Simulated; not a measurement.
**SiH4···CH4: density, localisation and related maps**

```xyz
10

Si   -0.3555    0.2647   -0.4624
C    -0.2415   -0.1534    2.5937
H    -0.5540   -0.4498    3.6040
H     0.1348   -1.0385    2.0657
H     0.5544    0.5998    2.6679
H     0.8706    0.8849    0.1140
H    -0.4796    0.7011   -1.8883
H    -0.2428   -1.2224   -0.4326
H    -1.5485    0.6904    0.2852
H    -1.1032    0.2710    2.0525
```

Not at a stationary point (largest force 0.7 eV/Å).

Method: RKS PBE0/def2-SVP.

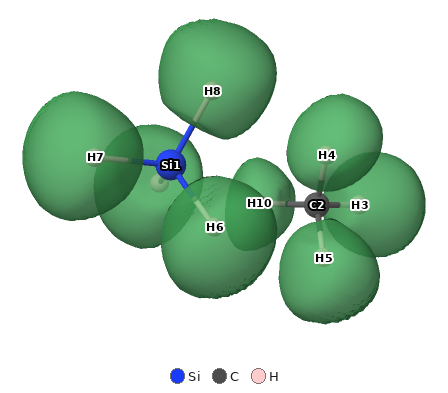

Figure 1. Isosurface of the ELF at 0.85 (green), seen at a tilt. Core shells and regions of very low density are left out.

> Describe the localisation domains.

At this value the surface marks out eight regions around hydrogen nuclei.


Si1···H10 (2.62 Å): the ELF dips to about 0.05 between them. C–H (1.10 Å): the ELF climbs to about 1 towards the hydrogen, as it does in any bond to H; a covalent bond by its length.

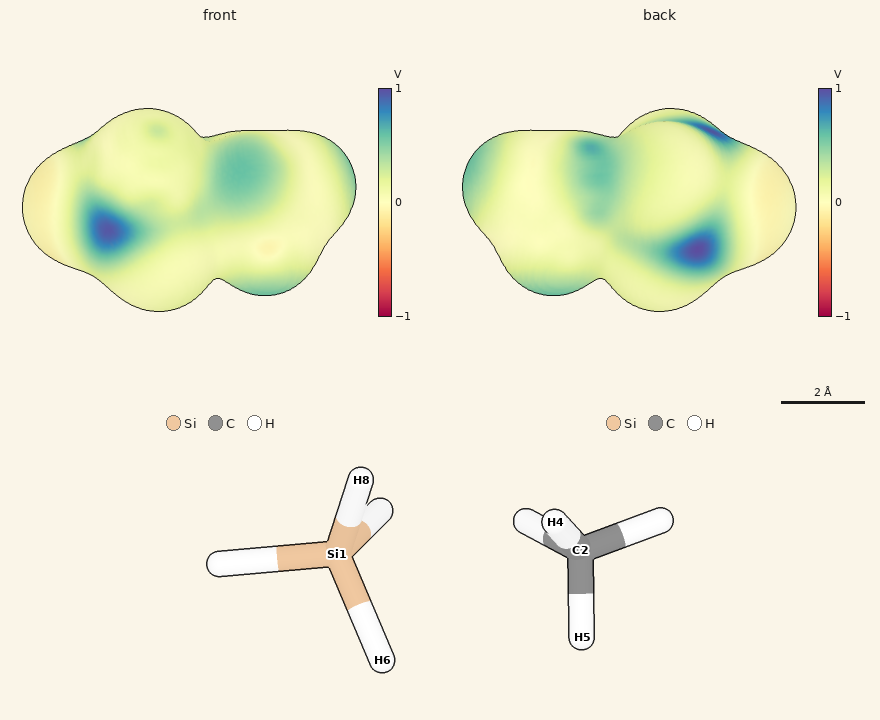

Figure 2. The molecular electrostatic potential painted on the density surface at 0.002 e/bohr³, seen from the front and from behind; red is negative and blue positive. The bare structure is drawn below in the same view.

> Which sites attract a positive test charge, and which a negative one?

A positive charge is drawn to the negative regions and a negative charge to the positive ones. The most negative region (about −0.1 V) lies over C2 and H7, the most positive (about +0.9 V) over Si1.

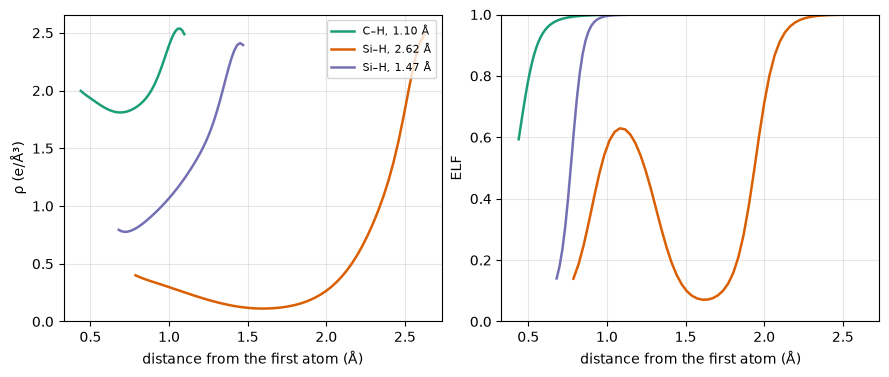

Figure 3. Total electron density and electron localisation function along straight lines between neighbouring atoms. The curves leave out the atomic cores.

> What can be read from the curves?

C–H (1.10 Å): ρ is about 1.9 e/Å³ halfway; the ELF climbs to about 1 towards the hydrogen; an ordinary covalent bond to hydrogen.
Si1···H10 (2.62 Å): the density falls to about 0.11 e/Å³ on the way; the ELF dips to about 0.05 between them.
Si–H (1.47 Å): the density is about 0.78 e/Å³ at the midpoint; the ELF climbs to about 1 towards the hydrogen.

Time and hardware: the PBE0/def2-SVP relaxation behind this (10 atoms in its input) took 26 s of wall time on one thread of Arm Neoverse V2, with a peak memory of 0.12 GiB. Command: `dft run input.yaml --threads 1 --pin off --max-ram 2048MiB --backend cpu --events-out ev --progress --plain --runs-dir out`. The host was shared, so the time is rough. The program was a development build.
